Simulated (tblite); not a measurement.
# C2H2N2Sn (SMILES N#[C][SnH2][C]#N): IPEA1-xTB

Aim: the electronic atomisation energy of C2H2N2Sn at IPEA1-xTB, from 5 runs. 

Program for the calculation: tblite 0.8.0.

13 further runs of the same task are left out: 13 set aside as unsound or not needed.

## Step 1: The system as given

The species is C2H2N2Sn (7 atoms), meant as a singlet with charge 0. SMILES: `N#[C][SnH2][C]#N`. Geometry: relaxed at PBE0-D4/def2-TZVP.

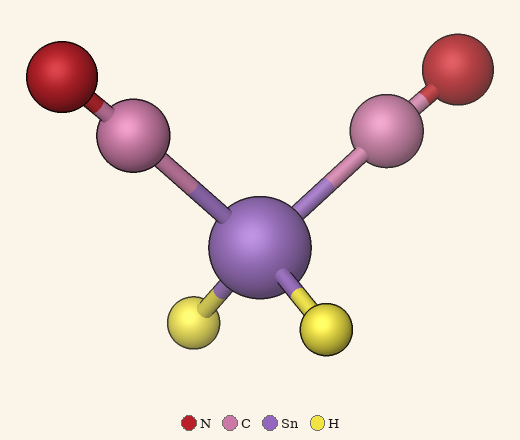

The structure, seen from a chosen angle (nitrogen red, carbon pink, tin purple, hydrogen yellow).

## Step 2: Energy and gradient at IPEA1-xTB

File job.py:

```python
import json
import numpy as np
from tblite.interface import Calculator

symbols = ["N", "C", "Sn", "C", "N", "H", "H"]
numbers = np.array([7, 6, 50, 6, 7, 1, 1])
positions = np.array([  # bohr
    [2.182823, 4.749827, -1.592472],
    [1.126088, 2.875218, -1.268195],
    [-0.856424, -0.525533, -0.786504],
    [0.486038, -1.992527, 2.644672],
    [1.178433, -2.852920, 4.519847],
    [-3.959354, 0.139084, -0.466384],
    [-0.041952, -2.521651, -3.137134],
])

calculator = Calculator("IPEA1-xTB", numbers, positions, charge=0, uhf=0)
calculator.set("accuracy", 0.1)
calculator.add("spin-polarization", 1.0)
result = calculator.singlepoint()

print(f"total energy: {result.get('energy') * 627.5095:.8f} kcal/mol")
eps = np.atleast_2d(result.get("orbital-energies")) * 27.211386
occ = np.atleast_2d(result.get("orbital-occupations"))
filled = occ.sum(axis=0) if eps.shape[0] == 1 else occ[0]
homo = np.nonzero(filled > 0.5)[0].max()
print(f"HOMO {eps[0, homo]:.4f} eV")
if homo + 1 < eps.shape[1]:
    print(f"LUMO {eps[0, homo + 1]:.4f} eV, gap {eps[0, homo + 1] - eps[0, homo]:.4f} eV")
mu = result.get("dipole") * 2.541746
print(f"|mu|: {np.linalg.norm(mu):.4f} D, components " + " ".join(f"{c:.4f}" for c in mu))
q = result.get("charges")
g = result.get("gradient")
print("atom     charge      dE/dx        dE/dy        dE/dz   (Eh/bohr)")
for i, s in enumerate(symbols):
    print(f"{s:<2}{i + 1:<3} {q[i]:9.4f} {g[i, 0]:12.7f} {g[i, 1]:12.7f} {g[i, 2]:12.7f}")
print(f"gradient norm {np.linalg.norm(g):.6f} Eh/bohr")
out = {k: np.asarray(result.get(k)).tolist() for k in ("energy", "gradient", "charges", "dipole", "orbital-energies", "orbital-occupations")}
out.update(symbols=symbols, positions=(positions * 0.529177210903).tolist())
json.dump(out, open("results.json", "w"))
```

The run is started by

```bash
$ python job.py
```

The log of the run:

```text
------------------------------------------------------------
  cycle        total energy    energy error   density error
------------------------------------------------------------
      1     -15.18592445664  -1.5472476E+01   3.9670249E-01
      2     -14.66751934723   5.1840511E-01   4.9244638E-01
      3     -15.80424205664  -1.1367227E+00   1.6732141E-01
      4     -15.84409550023  -3.9853444E-02   5.6884211E-02
      5     -15.86460782262  -2.0512322E-02   1.1865288E-02
      6     -15.86553810682  -9.3028421E-04   4.7726207E-04
      7     -15.86553839791  -2.9108966E-07   2.0573060E-04
      8     -15.86553817906   2.1885311E-07   1.9774984E-04
      9     -15.86553841382  -2.3475964E-07   9.4149775E-05
     10     -15.86553848586  -7.2044671E-08   1.7449360E-06
------------------------------------------------------------

 total:                                   0.020 sec
total energy: -9955.77612249 kcal/mol
HOMO -13.7807 eV
LUMO -6.8458 eV, gap 6.9349 eV
|mu|: 5.3141 D, components -3.6465 -2.1179 -3.2337
atom     charge      dE/dx        dE/dy        dE/dz   (Eh/bohr)
N 1     -0.2059    0.0114004    0.0192874   -0.0026091
C 2      0.1049   -0.0087827   -0.0149185    0.0021183
Sn3      0.0911    0.0144781    0.0084270    0.0128690
C 4      0.1049   -0.0058597    0.0064641   -0.0150846
N 5     -0.2059    0.0076910   -0.0082325    0.0195232
H 6      0.0555   -0.0252004    0.0051792    0.0023268
H 7      0.0555    0.0062733   -0.0162067   -0.0191436
gradient norm 0.058367 Eh/bohr
```

It took 0.39 s on 1 thread of Intel Xeon at 2.50GHz (Skylake/Cascade Lake), shared host.

## Step 3: The C atom: a single-point energy at IPEA1-xTB

File geom.xyz:

```xyz
1

C      0.000000     0.000000     0.000000
```

File run.py:

```python
"""IPEA1-xTB single point with ASE"""
import json
import numpy as np
from ase.io import read
from tblite.ase import TBLite
from ase.units import Hartree
from ase.units import Debye

atoms = read("geom.xyz")
start = atoms.get_positions()

atoms.calc = TBLite(
    method="IPEA1-xTB",
    multiplicity=3,
    accuracy=0.1,
    spin_polarization=1.0,
    verbosity=0,
)
print(f"Energy: {atoms.get_potential_energy() / Hartree:.6f} Eh")
print(f"Dipole: {np.linalg.norm(atoms.get_dipole_moment()) / Debye:.4f} D")
print("Charges:", np.round(atoms.get_charges(), 4))
json.dump(dict(energy=atoms.get_potential_energy(), forces=atoms.get_forces().tolist(), dipole=atoms.get_dipole_moment().tolist(), charges=atoms.get_charges().tolist(),
               symbols=atoms.get_chemical_symbols(), start=start.tolist(), final=atoms.positions.tolist()), open("results.json", "w"))
```

Run the same way, it converges to -1.93940 Eh (log not shown).

## Step 4: The H atom: a single-point energy at IPEA1-xTB

File calc.py:

```python
import json
import numpy as np
from tblite.interface import Calculator

symbols = ["H"]
numbers = np.array([1])
positions = np.array([
    [0.000000, 0.000000, 0.000000],
]) / 0.52917721  # angstrom to bohr

xtb = Calculator("IPEA1-xTB", numbers, positions, charge=0, uhf=1)
xtb.set("verbosity", 0)
xtb.set("accuracy", 0.1)
xtb.add("spin-polarization", 1.0)
res = xtb.singlepoint()

print(f"total energy: {res.get('energy') * 27.211386:.8f} eV")
eps = np.atleast_2d(res.get("orbital-energies")) * 27.211386
occ = np.atleast_2d(res.get("orbital-occupations"))
filled = occ.sum(axis=0) if eps.shape[0] == 1 else occ[0]
homo = np.nonzero(filled > 0.5)[0].max()
print(f"HOMO {eps[0, homo]:.4f} eV")
if homo + 1 < eps.shape[1]:
    print(f"LUMO {eps[0, homo + 1]:.4f} eV, gap {eps[0, homo + 1] - eps[0, homo]:.4f} eV")
mu = res.get("dipole") * 2.541746
print(f"Dipole moment: {np.linalg.norm(mu):.4f} D, components " + " ".join(f"{c:.4f}" for c in mu))
q = res.get("charges")
print("Charges:", " ".join(f"{s}{i + 1}={c:+.4f}" for i, (s, c) in enumerate(zip(symbols, q))))
out = {k: np.asarray(res.get(k)).tolist() for k in ("energy", "gradient", "charges", "dipole", "orbital-energies", "orbital-occupations")}
out.update(symbols=symbols, positions=(positions * 0.529177210903).tolist())
json.dump(out, open("results.json", "w"))
```

Run the same way, it converges to -0.42249 Eh (log not shown).

## Step 5: The N atom: a single-point energy at IPEA1-xTB

File molecule.xyz:

```xyz
1
start geometry
N      0.000000     0.000000     0.000000
```

File job.py:

```python
import json
import numpy as np
from tblite.interface import Calculator
from tblite.interface import symbols_to_numbers

symbols = list(map(str, np.loadtxt("molecule.xyz", skiprows=2, usecols=0, dtype=str, ndmin=1)))
numbers = np.array(symbols_to_numbers(symbols))
positions = np.loadtxt("molecule.xyz", skiprows=2, usecols=(1, 2, 3), ndmin=2) / 0.529177210903

xtb = Calculator("IPEA1-xTB", numbers, positions, charge=0, uhf=3)
xtb.set("verbosity", 0)
xtb.set("accuracy", 0.1)
xtb.add("spin-polarization", 1.0)
sp = xtb.singlepoint()

print(f"E(total): {sp.get('energy') * 27.211386:.8f} eV")
eps = np.atleast_2d(sp.get("orbital-energies")) * 27.211386
occ = np.atleast_2d(sp.get("orbital-occupations"))
filled = occ.sum(axis=0) if eps.shape[0] == 1 else occ[0]
homo = np.nonzero(filled > 0.5)[0].max()
print("  MO   occupation   energy/eV")
for i in range(max(0, homo - 4), min(eps.shape[1], homo + 5)):
    print(f"{i + 1:4d} {filled[i]:10.4f} {eps[0, i]:12.4f}")
mu = sp.get("dipole") * 2.541746
print(f"dipole: {np.linalg.norm(mu):.4f} D, components " + " ".join(f"{c:.4f}" for c in mu))
q = sp.get("charges")
print("Charges:", " ".join(f"{s}{i + 1}={c:+.4f}" for i, (s, c) in enumerate(zip(symbols, q))))
out = {k: np.asarray(sp.get(k)).tolist() for k in ("energy", "gradient", "charges", "dipole", "orbital-energies", "orbital-occupations")}
out.update(symbols=symbols, positions=(positions * 0.529177210903).tolist())
json.dump(out, open("results.json", "w"))
```

The run is started by

```bash
$ python job.py
```

The log of the run:

```text
E(total): -94.47749917 eV
  MO   occupation   energy/eV
   1     1.0000     -26.2857
   2     1.0000     -16.5041
   3     1.0000     -16.5041
   4     1.0000     -16.5041
   5     0.0000      -8.1272
dipole: 0.0000 D, components -0.0000 0.0000 0.0000
Charges: N1=+0.0000
```

Wall time 0.31 s (1 thread of Intel Xeon at 2.50GHz (Skylake/Cascade Lake), shared host).

## Step 6: The Sn atom: a single-point energy at IPEA1-xTB

File calc.py:

```python
import json
import numpy as np
from tblite.interface import Calculator

symbols = ["Sn"]
numbers = np.array([50])
positions = np.array([  # bohr
    [0.000000, 0.000000, 0.000000],
])

xtb = Calculator("IPEA1-xTB", numbers, positions, charge=0, uhf=2)
xtb.set("verbosity", 0)
xtb.set("accuracy", 0.1)
xtb.add("spin-polarization", 1.0)
res = xtb.singlepoint()

print(f"Energy: {res.get('energy'):.8f} Eh")
eps = np.atleast_2d(res.get("orbital-energies")) * 27.211386
occ = np.atleast_2d(res.get("orbital-occupations"))
filled = occ.sum(axis=0) if eps.shape[0] == 1 else occ[0]
homo = np.nonzero(filled > 0.5)[0].max()
print("  MO   occupation   energy/eV")
for i in range(max(0, homo - 4), min(eps.shape[1], homo + 5)):
    print(f"{i + 1:4d} {filled[i]:10.4f} {eps[0, i]:12.4f}")
mu = res.get("dipole") * 2.541746
print(f"dipole: {np.linalg.norm(mu):.4f} D, components " + " ".join(f"{c:.4f}" for c in mu))
q = res.get("charges")
print("Charges:", " ".join(f"{s}{i + 1}={c:+.4f}" for i, (s, c) in enumerate(zip(symbols, q))))
out = {k: np.asarray(res.get(k)).tolist() for k in ("energy", "gradient", "charges", "dipole", "orbital-energies", "orbital-occupations")}
out.update(symbols=symbols, positions=(positions * 0.529177210903).tolist())
json.dump(out, open("results.json", "w"))
```

Run the same way, it converges to -2.23330 Eh (log not shown).

## Step 7: Outcome

Level: IPEA1-xTB.

| quantity | value |
| --- | --- |
| molecule: total energy | -15.86554 Eh |
| molecule: dipole moment | 5.31 D |
| molecule: HOMO energy | -13.78 eV |
| molecule: LUMO energy | -6.85 eV |
| molecule: HOMO–LUMO gap | 6.93 eV |
| molecule: largest force on an atom | 1.330 eV/Å |
| C atom: total energy | -1.93940 Eh |
| C atom: dipole moment | 0.00 D |
| C atom: largest force on an atom | 0.000 eV/Å |
| H atom: total energy | -0.42249 Eh |
| H atom: dipole moment | 0.00 D |
| H atom: HOMO energy (as the program lists it) | -12.47 eV |
| H atom: largest force on an atom | 0.000 eV/Å |
| N atom: total energy | -3.47198 Eh |
| N atom: dipole moment | 0.00 D |
| N atom: HOMO energy (as the program lists it) | -16.50 eV |
| N atom: LUMO energy (as the program lists it) | -8.13 eV |
| N atom: largest force on an atom | 0.000 eV/Å |
| Sn atom: total energy | -2.23330 Eh |
| Sn atom: dipole moment | 0.00 D |
| Sn atom: HOMO energy (as the program lists it) | -8.44 eV |
| Sn atom: LUMO energy (as the program lists it) | -3.80 eV |
| Sn atom: largest force on an atom | 0.000 eV/Å |
| electronic atomisation energy | 53.457 eV |

In words: Taking the molecule apart into free atoms costs 53.46 eV (5158 kJ/mol), before zero-point energy and without spin-orbit coupling. The largest force (molecule) is 1.33 eV/Å: the shape isn't a stationary point for this species at this level. Tight-binding and semi-empirical models aren't fitted to free atoms, so this value can be far from the true one.
